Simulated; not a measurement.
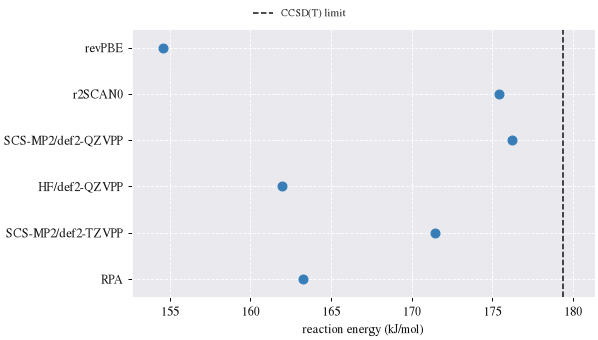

Electronic reaction energy of InBSiH₅SF (B[SiH](F)[S][InH2]) + C₂H₆ (CC) → C₂H₇In (C[CH2][InH2]) + BSiH₄SF (B[SiH](F)S) (SMILES in brackets) at several levels (functionals in def2-TZVPP unless a basis is named), isolated molecules at PBE0-D4 triple-zeta geometries, minima by their frequencies, no zero-point or thermal terms. The line is frozen-core CCSD(T) at the basis limit (MP2 extrapolated from triple and quadruple zeta, plus CCSD(T) less MP2 in a smaller set). RPA holds a correlation term that converges slowly with the basis, so part of the distance to the limit is basis error. The distance of SCS-MP2/def2-QZVPP and SCS-MP2/def2-TZVPP to the limit includes basis error. Core potentials past Kr. The limit lies 8.5 kJ/mol from CCSD(T)/def2-TZVPP, so the line itself is uncertain by a part of that.

Q: What range do the values span, the line included?

A: From 154.6 kJ/mol (revPBE) to 179.4 kJ/mol (CCSD(T) limit).

Q: Which level comes closest to the line (CCSD(T) limit), and which misses most?

A: Closest SCS-MP2/def2-QZVPP (176.3 kJ/mol), against 179.4 kJ/mol; farthest revPBE (154.6 kJ/mol).

Note: outer-core shells are correlated without core-valence functions, which makes the correlated values less sure; spin-orbit coupling is left out, and with In it can shift these values; one conformer of each flexible molecule.
